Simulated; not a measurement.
Run report: SiNH₂F₂, single-point calculation

System: SiNH₂F₂, multiplicity 2, SMILES [NH][SiH](F)F.
Method: HF/def2-TZVP, UHF.

The geometry was optimised with B3LYP/def2-SVP.

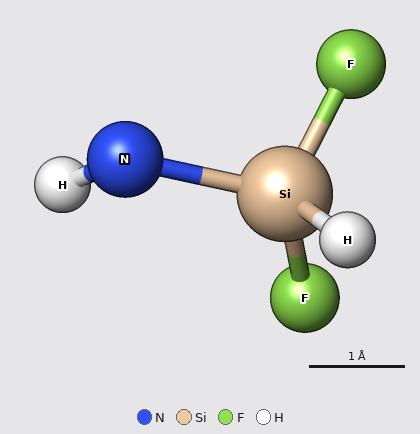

Fig. 1: The structure (ball-and-stick view, seen at a tilt). Bond lengths as drawn: F–Si 1.61 to 1.62 Å, H–N 1.03 Å, H–Si 1.47 Å and N–Si 1.75 Å.

### Results in brief

| quantity | value |
| --- | --- |
| outcome | converged |
| total energy | −543.669936 hartree |
| basis functions | 142 |
| ⟨S²⟩ | 0.758 |
| SCF solution under orbital rotations | stable |
| hardware | 1 thread of Arm Neoverse V2, 24 GiB of memory available, shared host |
| wall time | 9.3 s |
| peak memory | 0.39 GiB |

### Input
```yaml
basis:
  gaussian: {orbitals: def2-TZVP}
crystal:
  periodic: [false, false, false]
  atoms:
    - {symbol: "N", position_ang: [-0.144112, 1.143819, -0.734305]}
    - {symbol: Si, position_ang: [0.160194, -0.201542, 0.335971]}
    - {symbol: F, position_ang: [1.544062, -0.882720, -0.140138]}
    - {symbol: F, position_ang: [-0.979203, -1.347949, 0.257436]}
    - {symbol: H, position_ang: [-0.816481, 0.969452, -1.494587]}
    - {symbol: H, position_ang: [0.277640, 0.254940, 1.729423]}
magnetization: {spin_polarized: true, initial_magnetization: 1}
hamiltonian: {xc: hf}
```

Launch command:
```bash
dft run molecule.yaml --threads 1 --pin off --max-ram 3480MiB --events-out events.jsonl --progress --plain --runs-dir runs
```

### Log
```
Functional definition: HF
  name "HF"
  exchange = exact_x
  correlation = 0
972 factors; their error is unknown
mean field evaluation 1: about -14790.6830 eV, gradient 2.8e1 eV
mean field evaluation 2: about -14792.9479 eV, gradient 1.6e1 eV
mean field evaluation 4: about -14793.7356 eV, gradient 8.8e-1 eV
mean field evaluation 8: about -14793.7474 eV, gradient 1.2e-1 eV
mean field evaluation 16: about -14794.0126 eV, gradient 2.3e-5 eV
mean field evaluation 32: about -14794.0005 eV, gradient 1.3e0 eV
mean field evaluation 64: about -14792.9138 eV, gradient 3.5e-2 eV
mean field -14794.01261217 eV, -543.6699357553 hartree, gradient 1.3e-5 eV, S^2 0.758370; 0 other end points of the search recorded, 0 dependent functions left out
reference -14794.01261217 eV, -543.6699357553 hartree; 21, 20 occupied and 121, 122 virtual orbitals, 972 factors
Total energy: -14794.01261217 eV, -543.6699357553 hartree
```
